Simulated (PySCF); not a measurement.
NMR shielding calculation, with input and output: C₄H₁₆O₄Si₄

C₄H₁₆O₄Si₄, computed with GIAO PBE0/6-31G* NMR shielding, non-relativistic, gas phase (PySCF 2.14.0).

The geometry comes from this level: GFN2-xTB. Figures and captions count atoms from 1; the log counts them from 0 in places.

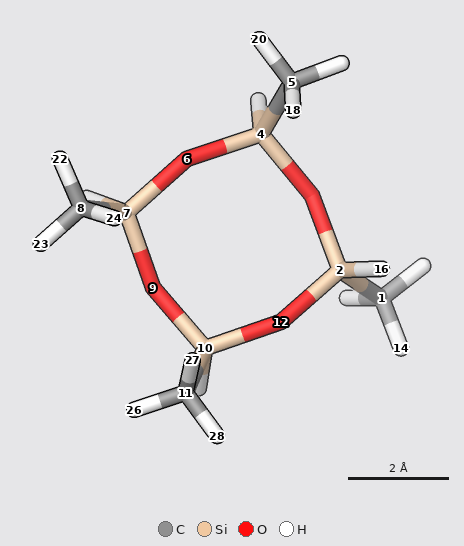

**Figure 1.** The structure (stick view, seen at a tilt; atoms are numbered from 1 in the order of the input). Bond lengths as drawn: C–H 1.09 Å, C–Si 1.89 Å, H–Si 1.46 Å and O–Si 1.62 Å.

### The input
```
{"job": {"xc": "PBE0", "basis": "6-31G*", "kind": "nmr", "pop": false}, "charge": 0, "multiplicity": 1}
C      1.533848    -3.044951    -1.762360
Si     1.054064    -1.985395    -0.269925
O      1.884477    -0.599252    -0.370979
Si     2.116023     0.984455    -0.112910
C      2.935119     1.245868     1.574483
O      0.726120     1.815799    -0.110471
Si    -0.819160     2.041599    -0.544051
C     -1.702613     2.854215     0.921237
O     -1.551645     0.652787    -0.943251
Si    -1.868260    -0.920795    -0.714723
C     -3.162715    -1.143910     0.649274
O     -0.549211    -1.740983    -0.256358
H      1.303283    -2.541268    -2.697702
H      0.997087    -3.988233    -1.754225
H      2.595614    -3.268883    -1.761441
H      1.318318    -2.569626     1.043141
H      2.887595     1.421629    -1.272709
H      2.309075     0.882718     2.385732
H      3.881641     0.717512     1.628230
H      3.133638     2.297282     1.756238
H     -0.817749     2.798706    -1.791621
H     -1.268885     3.821414     1.154273
H     -2.753731     3.009035     0.698341
H     -1.641643     2.241996     1.817683
H     -2.259613    -1.383833    -2.042969
H     -4.061241    -0.578609     0.422797
H     -2.793771    -0.805857     1.614351
H     -3.446565    -2.186062     0.754131
```

The first line tells a small driver script what to run in PySCF; the rest is the geometry in Å.

Run on 1 CPU thread, shared host.

Launch command:
```bash
OMP_NUM_THREADS=1 python <driver script> task.json out
```

### Output
```
coarse grid: 25104 points
cycle   1  E = -1620.0082865633  dE =  1.614e+00  |g| = 1.406e+00  |ddm| = 4.885e+00
cycle   2  E = -1619.6207011369  dE =  3.876e-01  |g| = 1.988e+00  |ddm| = 2.540e+00
cycle   3  E = -1620.3851578287  dE = -7.645e-01  |g| = 1.683e-01  |ddm| = 1.644e+00
cycle   4  E = -1620.3912204515  dE = -6.063e-03  |g| = 5.136e-02  |ddm| = 1.825e-01
cycle   5  E = -1620.3919113854  dE = -6.909e-04  |g| = 5.705e-03  |ddm| = 4.940e-02
cycle   6  E = -1620.3919209725  dE = -9.587e-06  |g| = 8.108e-04  |ddm| = 8.708e-03
final grid: 223320 points
cycle   7  E = -1620.2561789069  dE = -1.292e-05  |g| = 1.378e-02  |ddm| = 2.322e-02
cycle   8  E = -1620.2561420551  dE =  3.685e-05  |g| = 1.924e-02  |ddm| = 2.449e-02
cycle   9  E = -1620.2562206263  dE = -7.857e-05  |g| = 1.344e-03  |ddm| = 1.455e-02
cycle  10  E = -1620.2562210174  dE = -3.911e-07  |g| = 9.121e-05  |ddm| = 1.103e-03
cycle  11  E = -1620.2562210194  dE = -2.038e-09  |g| = 5.366e-05  |ddm| = 1.754e-04
cycle  12  E = -1620.2562210200  dE = -5.143e-10  |g| = 2.465e-05  |ddm| = 5.636e-05
```

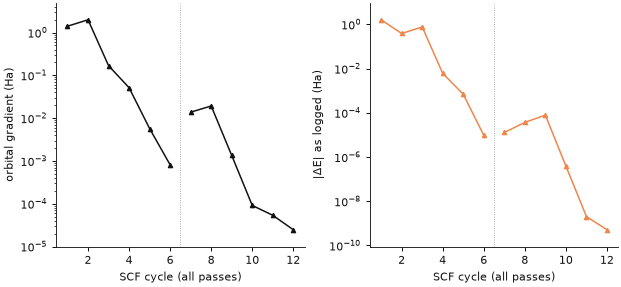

**Figure 2.** Convergence of the self-consistent field: orbital gradient and size of the energy change against the SCF cycle. The dotted line marks the change from a coarse to the final integration grid. The first 6 cycles use a coarse grid, the final grid takes over at cycle 7, and the field converges after 12 cycles in all.

```
converged SCF energy = -1620.2562210200

GIAO shielding tensors (ppm)
atom      isotropic    diamagn.    paramagn.     s11        s22        s33       span
  0 C      193.662     252.134     -58.471    186.212    190.516    204.260     18.049
  1 Si     438.674     885.101    -446.427    418.391    423.628    474.003     55.612
  2 O      238.744     401.842    -163.098    180.394    248.738    287.099    106.705
  3 Si     438.857     884.582    -445.725    420.054    423.572    472.944     52.890
  4 C      193.539     253.150     -59.610    186.367    190.393    203.858     17.491
  5 O      239.144     402.302    -163.158    180.311    249.674    287.446    107.135
  6 Si     438.642     884.920    -446.278    420.471    423.795    471.659     51.189
  7 C      193.119     253.695     -60.576    186.475    189.657    203.225     16.750
  8 O      237.206     401.603    -164.397    179.550    244.576    287.490    107.940
  9 Si     438.671     885.273    -446.602    419.160    425.071    471.782     52.622
 10 C      193.190     253.575     -60.385    186.564    189.543    203.464     16.900
 11 O      237.875     402.562    -164.687    179.677    247.298    286.650    106.973
 12 H       32.006      32.059      -0.053     27.874     30.902     37.243      9.370
 13 H       32.396      29.477       2.919     27.833     30.229     39.126     11.293
 14 H       32.346      29.248       3.098     27.778     30.049     39.211     11.433
 15 H       26.828      33.044      -6.217     23.793     24.202     32.489      8.696
 16 H       26.807      31.000      -4.193     23.520     23.930     32.971      9.451
 17 H       32.079      34.121      -2.042     28.105     31.076     37.056      8.951
 18 H       32.395      29.855       2.540     27.828     30.131     39.225     11.397
 19 H       32.365      30.009       2.356     27.883     30.103     39.108     11.225
 20 H       26.840      30.933      -4.093     23.578     23.700     33.242      9.664
 21 H       32.321      30.156       2.165     27.776     29.930     39.258     11.483
 22 H       32.408      30.412       1.996     27.919     30.365     38.939     11.020
 23 H       32.155      34.694      -2.539     28.646     31.047     36.773      8.128
 24 H       26.830      31.512      -4.682     23.320     24.286     32.885      9.565
 25 H       32.426      30.398       2.028     28.010     30.366     38.902     10.892
 26 H       32.133      34.419      -2.286     28.279     31.127     36.993      8.715
 27 H       32.316      30.201       2.116     27.748     29.861     39.341     11.593
```

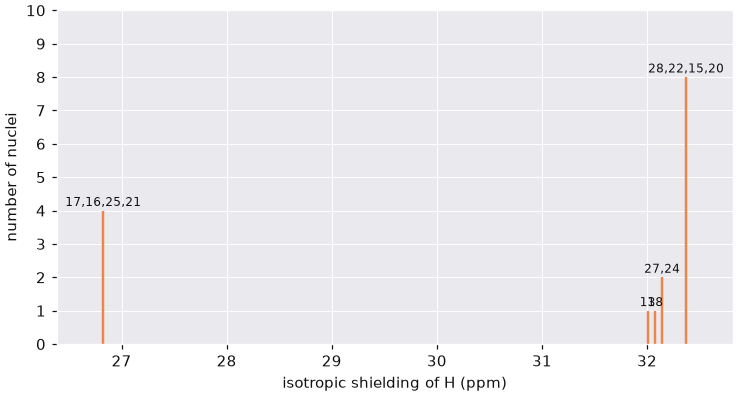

**Figure 3.** Isotropic shieldings of the hydrogen nuclei in this fixed geometry, labelled by atom number; shielding grows to the right, so chemical shift grows to the left. The least shielded is H17 (26.8 ppm), the most shielded H26 (32.4 ppm).

### Key numbers

```tsv
quantity	value
outcome	converged
total energy	−1620.256221 hartree
HOMO	−7.65 eV
LUMO	1.73 eV
dipole moment	1.09 D
isotropic shielding, C	193.1 to 193.7 ppm
isotropic shielding, Si	438.6 to 438.9 ppm
isotropic shielding, O	237.2 to 239.1 ppm
isotropic shielding, H	26.8 to 32.4 ppm
wall time	54 s
peak memory	1.4 GiB
```

Hardware: one thread of Arm Neoverse V2. The machine was shared with other jobs.
